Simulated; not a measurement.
# Geometry relaxation of Al₃₂As₃₃ (part 1 of 3)

System: Al₃₂As₃₃ (defect cell, 65 atoms in the cell).
Method: DFT, PBEsol, PAW, plane waves.

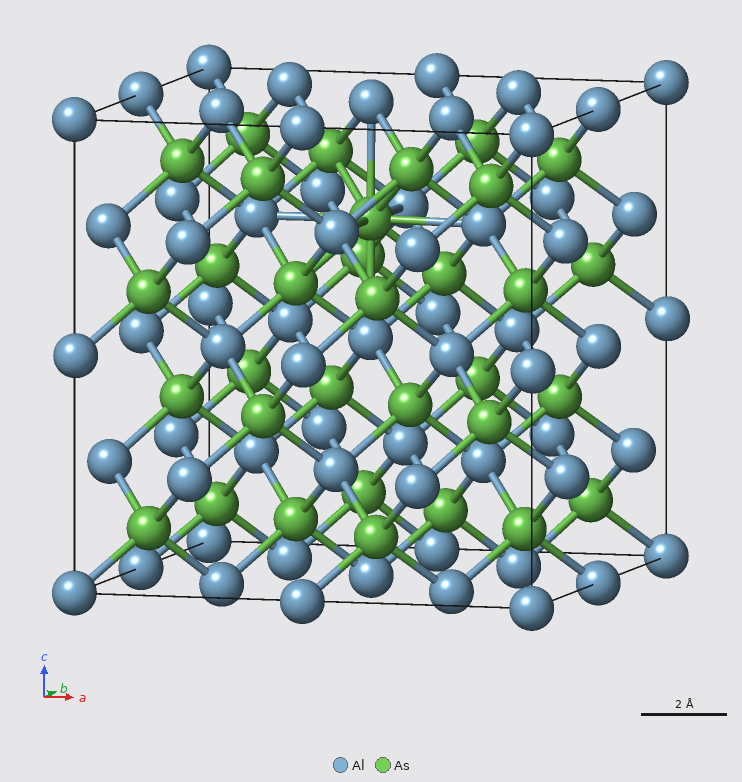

Fig. 1: The input geometry (ball-and-stick view of the cell of the calculation, seen slightly off an axis). An atom can appear more than once, as a periodic image. Near neighbours in the periodic cell (some may lie outside the picture): Al has 4 As at 2.38 to 2.53 Å; Al has 5 As at 2.39 to 2.87 Å; As has 4 Al at 2.38 to 2.53 Å; As has 4 Al at 2.41 to 2.48 Å and 1 As at 2.41 to 2.48 Å; As has 6 Al at 2.79 to 2.87 Å and 4 As at 2.41 to 2.48 Å.

The input
```yaml
crystal:
  lattice:
    - [11.348197, 0.000000, 0.000000]
    - [0.000000, 11.348197, 0.000000]
    - [0.000000, 0.000000, 11.348197]
  atoms:
    - { symbol: Al, position: [0.999580, 0.000464, 0.000255] }
    - { symbol: Al, position: [0.002641, 0.999748, 0.501588] }
    - { symbol: Al, position: [0.998476, 0.498796, 0.998721] }
    - { symbol: Al, position: [0.998151, 0.502803, 0.498155] }
    - { symbol: Al, position: [0.498259, 0.999542, 0.998549] }
    - { symbol: Al, position: [0.500294, 0.000363, 0.497596] }
    - { symbol: Al, position: [0.502382, 0.497177, 0.998923], spin: 0.091 }
    - { symbol: Al, position: [0.500968, 0.496718, 0.500708], spin: 0.091 }
    - { symbol: Al, position: [0.247732, 0.251539, 0.999104] }
    - { symbol: Al, position: [0.250618, 0.251129, 0.501527] }
    - { symbol: Al, position: [0.249234, 0.751163, 0.999377] }
    - { symbol: Al, position: [0.251376, 0.748966, 0.502059] }
    - { symbol: Al, position: [0.750446, 0.250524, 0.999780] }
    - { symbol: Al, position: [0.750655, 0.251891, 0.500169] }
    - { symbol: Al, position: [0.750674, 0.749498, 0.998532] }
    - { symbol: Al, position: [0.746659, 0.750445, 0.497383] }
    - { symbol: Al, position: [0.251766, 0.998337, 0.248088] }
    - { symbol: Al, position: [0.248292, 0.000022, 0.748999] }
    - { symbol: Al, position: [0.251629, 0.496942, 0.253033] }
    - { symbol: Al, position: [0.251878, 0.499521, 0.751054], spin: 0.091 }
    - { symbol: Al, position: [0.748120, 0.005800, 0.248858] }
    - { symbol: Al, position: [0.749417, 0.002306, 0.749141] }
    - { symbol: Al, position: [0.747021, 0.499859, 0.248696] }
    - { symbol: Al, position: [0.748045, 0.498294, 0.748307], spin: 0.091 }
    - { symbol: Al, position: [0.004268, 0.246342, 0.251075] }
    - { symbol: Al, position: [0.000726, 0.248687, 0.748165] }
    - { symbol: Al, position: [0.001014, 0.752090, 0.251229] }
    - { symbol: Al, position: [0.003230, 0.751923, 0.749571] }
    - { symbol: Al, position: [0.498476, 0.249168, 0.249167] }
    - { symbol: Al, position: [0.499225, 0.252076, 0.750486], spin: 0.091 }
    - { symbol: Al, position: [0.502086, 0.751848, 0.249856] }
    - { symbol: Al, position: [0.504066, 0.751166, 0.751095], spin: 0.091 }
    - { symbol: As, position: [0.125302, 0.127038, 0.127386] }
    - { symbol: As, position: [0.125077, 0.125252, 0.626755] }
    - { symbol: As, position: [0.127502, 0.622898, 0.123774] }
    - { symbol: As, position: [0.128737, 0.622367, 0.627134] }
    - { symbol: As, position: [0.623274, 0.122611, 0.125372] }
    - { symbol: As, position: [0.625826, 0.124266, 0.628926] }
    - { symbol: As, position: [0.627178, 0.626002, 0.125990] }
    - { symbol: As, position: [0.624223, 0.626234, 0.625925], spin: 0.091 }
    - { symbol: As, position: [0.372913, 0.378078, 0.126835] }
    - { symbol: As, position: [0.373573, 0.375763, 0.624804], spin: 0.091 }
    - { symbol: As, position: [0.374815, 0.874667, 0.128242] }
    - { symbol: As, position: [0.372657, 0.874588, 0.628428] }
    - { symbol: As, position: [0.873854, 0.373932, 0.122571] }
    - { symbol: As, position: [0.875895, 0.376114, 0.626118] }
    - { symbol: As, position: [0.872746, 0.870061, 0.128792] }
    - { symbol: As, position: [0.876428, 0.874793, 0.625690] }
    - { symbol: As, position: [0.376323, 0.122881, 0.372493] }
    - { symbol: As, position: [0.374497, 0.127152, 0.873058] }
    - { symbol: As, position: [0.377442, 0.627047, 0.377209] }
    - { symbol: As, position: [0.375934, 0.626195, 0.876786], spin: 0.091 }
    - { symbol: As, position: [0.870702, 0.123737, 0.375962] }
    - { symbol: As, position: [0.874403, 0.124316, 0.874537] }
    - { symbol: As, position: [0.878084, 0.622056, 0.374658] }
    - { symbol: As, position: [0.875369, 0.627848, 0.874211] }
    - { symbol: As, position: [0.124154, 0.375849, 0.378055] }
    - { symbol: As, position: [0.125312, 0.376031, 0.875501] }
    - { symbol: As, position: [0.123842, 0.875494, 0.375269] }
    - { symbol: As, position: [0.121817, 0.873997, 0.876422] }
    - { symbol: As, position: [0.622675, 0.378218, 0.376042] }
    - { symbol: As, position: [0.625738, 0.376941, 0.874012], spin: 0.091 }
    - { symbol: As, position: [0.624590, 0.872941, 0.376863] }
    - { symbol: As, position: [0.623845, 0.873041, 0.877145] }
    - { symbol: As, position: [0.501224, 0.498167, 0.752523], spin: 0.091 }
  symmetry: { detect: false }
kpoints:
  mp_grid: { grid: [1, 1, 1], shift: [0.25, 0.25, 0.25] }
hamiltonian:
  xc: pbesol
magnetization:
  spin_polarized: true
scf:
  occupations: { method: fermi_dirac, width: 0.01 }
relax:
  f_tol: 0.03
  max_steps: 80
  escape_saddle: false
  adjacent_minimum: "off"
output:
  forces: true
  eigenvalues: true
  populations: true
```

Launched with:
```bash
dft run in.yaml --threads 4 --pin off --max-ram 38950MiB --runs-dir r --events-out ev --progress --plain --backend cuda --devices 0, --max-vram 37GiB
```

Output
```
Pseudopotentials: kind: paw
Functional definition: PBEsol
  exchange = pbesol_x
  correlation = pbesol_c
Crystal: 65 atoms, lattice volume = 1461.439 Å³
Basis set: ecut = 420 eV, 28425 PW (Γ), exchange–correlation on 160×160×160 points (8 copies of the dense FFT grid, shifted against one another)
Bands: 362, of which v1, the nominal top of the filled ones, is band 296 counted from 1 (295 counted from 0)
Symmetry: 1 space group operations
k-points: 1
Non-local potential: Al, projectors of the file, l = 0: 2, l = 1: 2, l = 2: 1
Non-local potential: As, projectors of the file, l = 0: 2, l = 1: 2, l = 2: 3, l = 3: 1
PAW form: soft (Blöchl's): semilocal exchange-correlation on the pseudo side does not see the compensation charge
PAW frozen core: Al, regenerated for the run's functional, and the local potential with it (the file was generated under x = pbe(κ = 0.804, μ = 0.2195149727645171), c = pbe(β = 0.06672455060314922))
PAW frozen core: As, regenerated for the run's functional, and the local potential with it (the file was generated under x = pbe(κ = 0.804, μ = 0.2195149727645171), c = pbe(β = 0.06672455060314922))
PAW one-centre angular grid: Al, 110 points (default); XC on 64 Gauss nodes
PAW one-centre angular grid: As, 590 points (default); XC on 64 Gauss nodes
Initial density: superposition of atomic densities (chi_scale 0.1, normalization cell)
Starting moments: Σ|m| = 1.001 μB on 11 of 65 sites
Initial wavefunctions: pseudopotential atomic-orbital guess
Functional: x = pbesol(κ = 0.804, μ = 0.12345679012345678), c = pbesol(β = 0.046)
SCF iter   1: F=—  HF=-175644.948099 eV  |F-HF|=—  |Δ(HF+E_count)|=         —  Δρ=1.90e-2 (↑1.90e-2 ↓1.89e-2)  dr2=2.77e1  dr2_m=5.77e-2  M=0.645 μB ∫|m|=0.682 μB  β_m=0.30  ethr=3.10e-3  ⟨swp⟩=6.0  Hψ=2770  notcnv=0  defer=8
preconditioner: auto → Resta (q_TF=auto, 2.346 Å⁻¹)  ε∞=4.3  [insulator: Δε(μ)=0.030 eV  Ē_g=8.662 eV  σ=0.010 eV  W_gap=0.64  n_scr=304 (ndim 8)  ℏωp=15.7 eV  f_vac=0.000  D(μ)=30.08/eV (n_scr^D=178)  ε∞_Penn≈4.3]
spin=Collinear: Resta preconditioning applied to the charge; magnetization (m = ρ↑ − ρ↓) channel mixes plain (no charge-response kernel on spin).
SCF iter   2: F=—  HF=-175641.015262 eV  |F-HF|=—  |Δ(HF+E_count)|=    3.93e0  Δρ=1.40e-2 (↑1.40e-2 ↓1.39e-2)  dr2=1.43e1  dr2_m=3.27e-2  M=0.936 μB ∫|m|=0.958 μB  β_m=0.30  ethr=3.10e-3  ⟨swp⟩=2.0  Hψ=836  notcnv=0  defer=96
SCF iter   3: F=—  HF=-175636.976652 eV  |F-HF|=—  |Δ(HF+E_count)|=    4.04e0  Δρ=3.64e-3 (↑3.33e-3 ↓3.64e-3)  dr2=5.98e-1  dr2_m=1.83e-2  M=1.084 μB ∫|m|=1.095 μB  β_m=0.30  ethr=2.42e-3  ⟨swp⟩=2.0  Hψ=874  notcnv=0  defer=99
SCF iter   4: F=—  HF=-175636.905726 eV  |F-HF|=—  |Δ(HF+E_count)|=   7.09e-2  Δρ=1.92e-3 (↑1.66e-3 ↓1.92e-3)  dr2=1.57e-1  dr2_m=1.00e-2  M=1.054 μB ∫|m|=1.076 μB  β_m=0.30  ethr=1.01e-4  ⟨swp⟩=2.0  Hψ=1415  notcnv=0  defer=122
SCF iter   5: F=—  HF=-175636.923195 eV  |F-HF|=—  |Δ(HF+E_count)|=   1.75e-2  Δρ=1.23e-3 (↑1.00e-3 ↓1.23e-3)  dr2=5.69e-2  dr2_m=5.65e-3  M=1.121 μB ∫|m|=1.144 μB  β_m=0.30  ethr=2.66e-5  ⟨swp⟩=2.0  Hψ=616  notcnv=0  defer=122
SCF iter   6: F=—  HF=-175636.938047 eV  |F-HF|=—  |Δ(HF+E_count)|=   1.49e-2  Δρ=6.29e-4 (↑5.91e-4 ↓6.29e-4)  dr2=7.56e-3  dr2_m=3.49e-3  M=1.246 μB ∫|m|=1.266 μB  β_m=0.30  ethr=9.63e-6  ⟨swp⟩=2.0  Hψ=842  notcnv=0  defer=122
SCF iter   7: F=—  HF=-175636.943875 eV  |F-HF|=—  |Δ(HF+E_count)|=   5.83e-3  Δρ=4.57e-4 (↑4.50e-4 ↓4.57e-4)  dr2=2.18e-3  dr2_m=2.35e-3  M=1.297 μB ∫|m|=1.320 μB  β_m=0.30  ethr=1.28e-6  ⟨swp⟩=2.0  Hψ=1194  notcnv=0  defer=122
SCF iter   8: F=—  HF=-175636.946530 eV  |F-HF|=—  |Δ(HF+E_count)|=   2.65e-3  Δρ=4.26e-4 (↑4.26e-4 ↓4.23e-4)  dr2=1.80e-3  dr2_m=2.13e-3  M=1.429 μB ∫|m|=1.452 μB  β_m=0.30  ethr=3.69e-7  ⟨swp⟩=2.0  Hψ=1031  notcnv=0  defer=122
SCF iter   9: F=—  HF=-175636.948752 eV  |F-HF|=—  |Δ(HF+E_count)|=   2.22e-3  Δρ=4.30e-4 (↑4.30e-4 ↓4.17e-4)  dr2=2.67e-3  dr2_m=2.06e-3  M=1.552 μB ∫|m|=1.576 μB  β_m=0.30  ethr=3.04e-7  ⟨swp⟩=2.0  Hψ=866  notcnv=0  defer=122
SCF iter  10: F=—  HF=-175636.950709 eV  |F-HF|=—  |Δ(HF+E_count)|=   1.96e-3  Δρ=4.31e-4 (↑4.31e-4 ↓4.02e-4)  dr2=3.02e-3  dr2_m=1.93e-3  M=1.657 μB ∫|m|=1.682 μB  β_m=0.30  ethr=3.04e-7  ⟨swp⟩=2.0  Hψ=1092  notcnv=0  defer=122
SCF iter  11: F=—  HF=-175636.953608 eV  |F-HF|=—  |Δ(HF+E_count)|=   2.90e-3  Δρ=3.89e-4 (↑3.24e-4 ↓3.89e-4)  dr2=1.26e-2  dr2_m=3.85e-4  M=1.372 μB ∫|m|=1.415 μB  β_m=0.30  ethr=3.04e-7  ⟨swp⟩=3.0  Hψ=1402  notcnv=0  defer=122
SCF iter  12: F=—  HF=-175636.952514 eV  |F-HF|=—  |Δ(HF+E_count)|=   1.09e-3  Δρ=2.09e-4 (↑1.97e-4 ↓2.09e-4)  dr2=1.69e-3  dr2_m=3.69e-4  M=1.516 μB ∫|m|=1.551 μB  β_m=0.30  ethr=3.04e-7  ⟨swp⟩=2.5  Hψ=1382  notcnv=0  defer=122
Mixer restart at iter 12: flushing history
spin-set hold released at iteration 12 (site moments contracting): the magnetisation degrees of freedom join the quasi-Newton model from the next iteration; the mixer history was flushed
SCF iter  13: F=—  HF=-175636.952983 eV  |F-HF|=—  |Δ(HF+E_count)|=   4.69e-4  Δρ=2.67e-4 (↑2.61e-4 ↓2.67e-4)  dr2=3.14e-4  dr2_m=9.06e-4  M=1.679 μB ∫|m|=1.710 μB  β_m=0.34  ethr=2.87e-7  ⟨swp⟩=2.0  Hψ=865  notcnv=0  defer=122
SCF iter  14: F=—  HF=-175636.954291 eV  |F-HF|=—  |Δ(HF+E_count)|=   1.31e-3  Δρ=3.75e-4 (↑3.69e-4 ↓3.75e-4)  dr2=2.54e-3  dr2_m=1.59e-3  M=1.842 μB ∫|m|=1.872 μB  β_m=0.26  ethr=5.31e-8  ⟨swp⟩=2.0  Hψ=1030  notcnv=0  defer=122  recentre
SCF iter  15: F=—  HF=-175636.953982 eV  |F-HF|=—  |Δ(HF+E_count)|=   3.09e-4  Δρ=3.23e-4 (↑3.18e-4 ↓3.23e-4)  dr2=1.19e-3  dr2_m=1.26e-3  M=1.793 μB ∫|m|=1.824 μB  β_m=0.33  ethr=5.31e-8  ⟨swp⟩=2.0  Hψ=864  notcnv=0  defer=122
SCF iter  16: F=-175636.957616 eV  HF=-175636.956396 eV  |F-HF|=1.22e-3  |Δ(HF+E_count)|=   2.41e-3  Δρ=4.68e-4 (↑4.58e-4 ↓4.68e-4)  dr2=5.01e-3  dr2_m=2.35e-3  M=2.040 μB ∫|m|=2.070 μB  β_m=0.27  ethr=5.31e-8  ⟨swp⟩=3.0  Hψ=1392  notcnv=0  defer=122  recentre
SCF iter  17: F=-175636.957681 eV  HF=-175636.956265 eV  |F-HF|=1.42e-3  |Δ(HF+E_count)|=   1.31e-4  Δρ=4.51e-4 (↑4.42e-4 ↓4.51e-4)  dr2=4.36e-3  dr2_m=2.22e-3  M=2.024 μB ∫|m|=2.055 μB  β_m=0.18  ethr=5.31e-8  ⟨swp⟩=1.0  Hψ=602  notcnv=0  defer=122
SCF iter  18: F=-175636.959414 eV  HF=-175636.958517 eV  |F-HF|=8.96e-4  |Δ(HF+E_count)|=   2.25e-3  Δρ=5.35e-4 (↑5.18e-4 ↓5.35e-4)  dr2=7.26e-3  dr2_m=2.95e-3  M=2.207 μB ∫|m|=2.239 μB  β_m=0.31  ethr=5.31e-8  ⟨swp⟩=3.0  Hψ=1396  notcnv=0  defer=122
SCF iter  19: F=-175636.962584 eV  HF=-175636.963281 eV  |F-HF|=6.97e-4  |Δ(HF+E_count)|=   4.76e-3  Δρ=6.39e-4 (↑6.07e-4 ↓6.39e-4)  dr2=1.24e-2  dr2_m=3.87e-3  M=2.513 μB ∫|m|=2.548 μB  β_m=0.52  ethr=5.31e-8  ⟨swp⟩=3.5  Hψ=1468  notcnv=0  defer=122
SCF iter  20: F=-175636.968893 eV  HF=-175636.971015 eV  |F-HF|=2.12e-3  |Δ(HF+E_count)|=   7.73e-3  Δρ=5.50e-4 (↑4.86e-4 ↓5.50e-4)  dr2=1.06e-2  dr2_m=2.43e-3  M=2.854 μB ∫|m|=2.899 μB  β_m=0.77  ethr=5.31e-8  ⟨swp⟩=4.0  Hψ=1862  notcnv=0  defer=122
at 8 of the mixer's solves, the last at iteration 22, it left a direction of its history that read negative out of its fit and stepped the other way along it
relax step   1: F+E_penalty+E_count = -175636.97433925 eV  Δ(F+E_penalty+E_count) = +0.000e0 eV  max|allowed force component| = 1.707e0 eV/Å  Δτ_max = 0.0000 Å  (28 SCF iters, dr2 threshold 2.25e-5 eV, accepted)
Initial density: handed on by an earlier stage of this run
Starting moments: Σ|m| = 1.001 μB on 11 of 65 sites; this step starts from the density that it was given
Initial wavefunctions: those handed on with the density
preconditioner: auto → Resta (q_TF=auto, 2.346 Å⁻¹)  ε∞=4.5  [insulator: Δε(μ)=0.127 eV  Ē_g=8.356 eV  σ=0.010 eV  W_gap=1.00  n_scr=304 (ndim 8)  ℏωp=15.7 eV  f_vac=0.001  D(μ)=0.35/eV (n_scr^D=0)  ε∞_Penn≈4.5]
spin=Collinear: Resta preconditioning applied to the charge; magnetization (m = ρ↑ − ρ↓) channel mixes plain (no charge-response kernel on spin).
relax step   2: F+E_penalty+E_count = -175638.48517869 eV  Δ(F+E_penalty+E_count) = -1.511e0 eV  max|allowed force component| = 5.829e-1 eV/Å  Δτ_max = 0.1987 Å  (6 SCF iters, dr2 threshold 1.00e-4 eV, accepted)
preconditioner: auto → Kerker (q_TF=auto, 2.346 Å⁻¹)  [metal: Δε(μ)=0.010 eV  Ē_g=8.345 eV  σ=0.010 eV  W_gap=0.24  n_scr=304 (ndim 8)  ℏωp=15.7 eV  f_vac=0.001  D(μ)=49.18/eV (n_scr^D=364)]
spin=Collinear: Kerker preconditioning applied to the charge; magnetization (m = ρ↑ − ρ↓) channel mixes plain (no charge-response kernel on spin).
relax step   3: F+E_penalty+E_count = -175638.79247406 eV  Δ(F+E_penalty+E_count) = -3.073e-1 eV  max|allowed force component| = 1.093e0 eV/Å  Δτ_max = 0.2000 Å  (10 SCF iters, dr2 threshold 2.12e-5 eV, accepted)
preconditioner: auto → Resta (q_TF=auto, 2.346 Å⁻¹)  ε∞=4.5  [insulator: Δε(μ)=0.099 eV  Ē_g=8.346 eV  σ=0.010 eV  W_gap=0.99  n_scr=304 (ndim 8)  ℏωp=15.7 eV  f_vac=0.002  D(μ)=1.42/eV (n_scr^D=0)  ε∞_Penn≈4.5]
spin=Collinear: Resta preconditioning applied to the charge; magnetization (m = ρ↑ − ρ↓) channel mixes plain (no charge-response kernel on spin).
relax step   4: F+E_penalty+E_count = -175639.04008517 eV  Δ(F+E_penalty+E_count) = -2.476e-1 eV  max|allowed force component| = 1.059e0 eV/Å  Δτ_max = 0.1948 Å  (5 SCF iters, dr2 threshold 1.00e-4 eV, accepted)
preconditioner: auto → Resta (q_TF=auto, 2.346 Å⁻¹)  ε∞=4.5  [insulator: Δε(μ)=0.221 eV  Ē_g=8.355 eV  σ=0.010 eV  W_gap=1.00  n_scr=304 (ndim 8)  ℏωp=15.7 eV  f_vac=0.002  D(μ)=0.00/eV (n_scr^D=0)  ε∞_Penn≈4.5]
spin=Collinear: Resta preconditioning applied to the charge; magnetization (m = ρ↑ − ρ↓) channel mixes plain (no charge-response kernel on spin).
relax step   5: F+E_penalty+E_count = -175639.24007371 eV  Δ(F+E_penalty+E_count) = -2.000e-1 eV  max|allowed force component| = 8.320e-1 eV/Å  Δτ_max = 0.1958 Å  (5 SCF iters, dr2 threshold 1.00e-4 eV, accepted)
preconditioner: auto → Resta (q_TF=auto, 2.346 Å⁻¹)  ε∞=4.5  [insulator: Δε(μ)=0.236 eV  Ē_g=8.364 eV  σ=0.010 eV  W_gap=1.00  n_scr=304 (ndim 8)  ℏωp=15.7 eV  f_vac=0.002  D(μ)=0.00/eV (n_scr^D=0)  ε∞_Penn≈4.5]
spin=Collinear: Resta preconditioning applied to the charge; magnetization (m = ρ↑ − ρ↓) channel mixes plain (no charge-response kernel on spin).
```

Run time: the run behind this (65 atoms in its input, 3 SCF iterations) needed 36 s (wall time) on one NVIDIA H100 GPU, with 4 threads of AMD EPYC 7R13. The host was shared, and the program was a development build.
